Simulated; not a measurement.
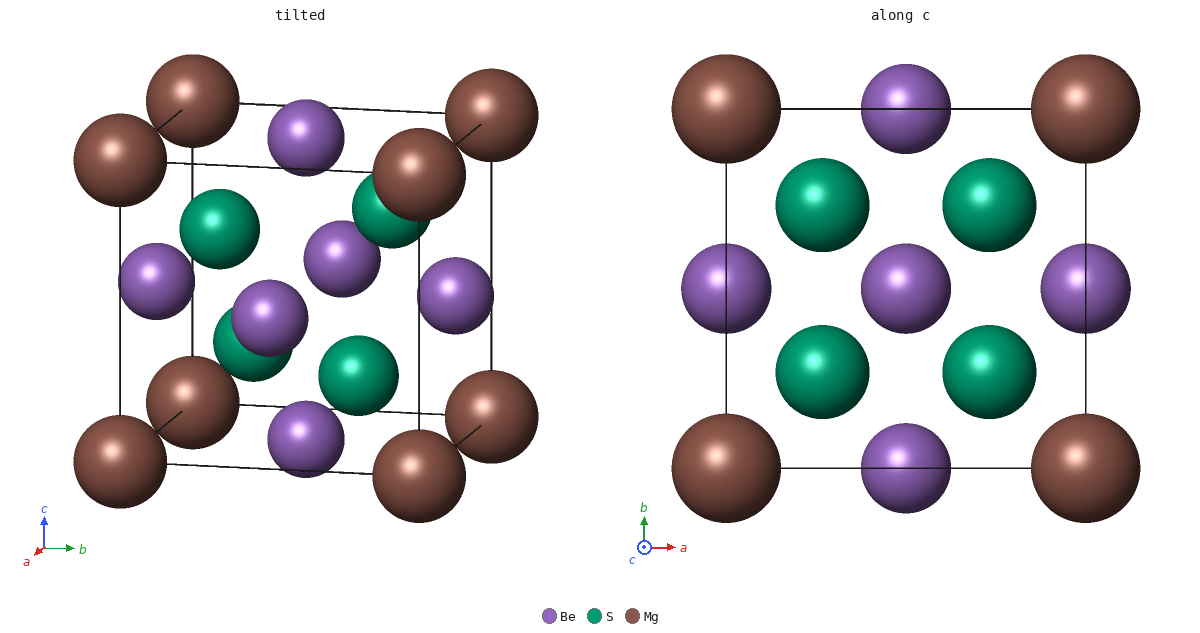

The crystal in a spheres-only representation, seen slightly off an axis and along the c axis. Thin lines show the conventional unit cell, with boundary atoms drawn in all their periodic places.

MgBe₃S₄, space group P-43m (No. 215), a = 5.079 Å, b = 5.079 Å, c = 5.079 Å, α = 90.00°, β = 90.00°, γ = 90.00°. It goes back to a structure type filled with these elements by a generator (whether the compound takes this form wasn't checked). Earlier steps of the study, as a rule a relaxation of our own, may have changed the cell and positions, so they can lie some per cent off the listed ones. It was run through an electronic-structure code as a DFT input.

This one geometry was computed with an electronic-structure code (DFT, plane waves, PAW) at four levels of theory: PBE, r2SCAN, PBE0 and HSE06. It was relaxed beforehand with r2SCAN.

Q: How does the band gap change with the level of theory?

A: PBE: a gap of 3.23 eV, direct; r2SCAN: a gap of 3.68 eV, direct; HSE06: a gap of 4.20 eV, direct; PBE0: a gap of 4.91 eV, direct.

Q: Collect the results in a table.

A:
| level | cutoff (eV) | k-mesh of the run's cell | gap (eV) | pressure (GPa) |
| --- | --- | --- | --- | --- |
| PBE | 420 | 6×6×6 | 3.23 | 0.7 |
| r2SCAN | 500 | 6×6×6 | 3.68 | 0.0 |
| PBE0 | 420 | 4×4×4 | 4.91 | -0.6 |
| HSE06 | 420 | 4×4×4 | 4.20 | -0.6 |

Gaps are taken on the k-mesh, the band path or extra points of each run.

Wall times with 8 atoms in the input: r2SCAN single point, 6.8 s on 2 threads; PBE band structure, 6.9 s on 2 threads; HSE06 single point, 27 s on one NVIDIA H100 GPU, with 2 threads; PBE0 single point, 27 s on one NVIDIA H100 GPU, with 2 threads. They ran on 2 threads of AMD EPYC 7R13 (Zen 3), plus one NVIDIA H100 GPU for 2 of the runs. This isn't a like-for-like benchmark. The hosts were shared with other jobs. The program was a development build.
